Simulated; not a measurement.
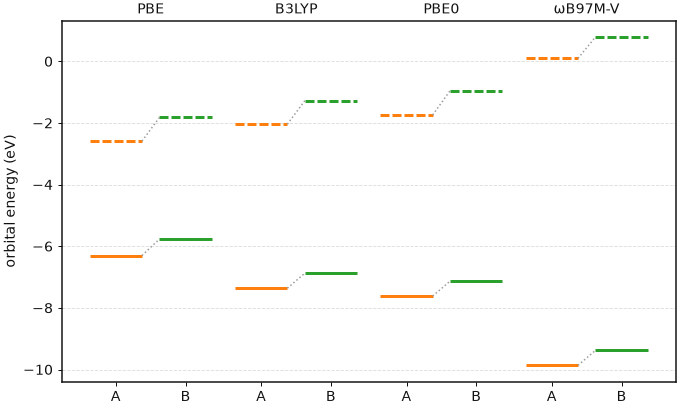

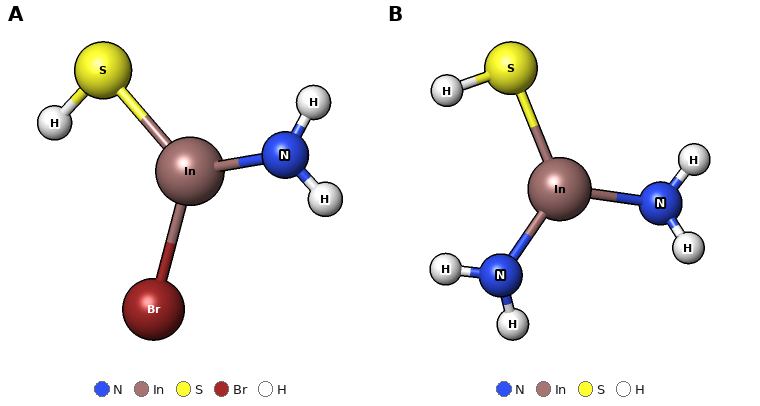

One change: A, InNH₃SBr (SMILES [NH2][In]([SH])[Br]), becomes B, InN₂H₅S (SMILES [NH2][In]([NH2])[SH]). Br on In is replaced by NH₂. HOMO (solid) and LUMO (dashed) computed in def2-TZVPP at PBE0-D4/def2-TZVP geometries, both minima by their frequencies, gas phase. Empty levels above zero depend strongly on the basis.

> What does the change do to HOMO and LUMO?

PBE: the HOMO rises by 0.54 eV, the LUMO rises by 0.77 eV, and the separation goes from 3.71 to 3.94 eV. B3LYP: the HOMO rises by 0.48 eV, the LUMO rises by 0.76 eV, and the separation goes from 5.32 to 5.60 eV. PBE0: the HOMO rises by 0.49 eV, the LUMO rises by 0.79 eV, and the separation goes from 5.88 to 6.18 eV. ωB97M-V: the HOMO rises by 0.49 eV, the LUMO rises by 0.69 eV, and the separation goes from 9.96 to 10.17 eV.

> Do the functionals agree on the effect?

They agree on the direction for both levels; the HOMO shift lies between 0.48 and 0.54 eV and the LUMO shift between 0.69 and 0.79 eV, while the separations themselves differ by up to 6.2 eV between functionals.

Known limits of this run: core potentials past krypton; spin-orbit coupling is left out, and with In it can shift these values.
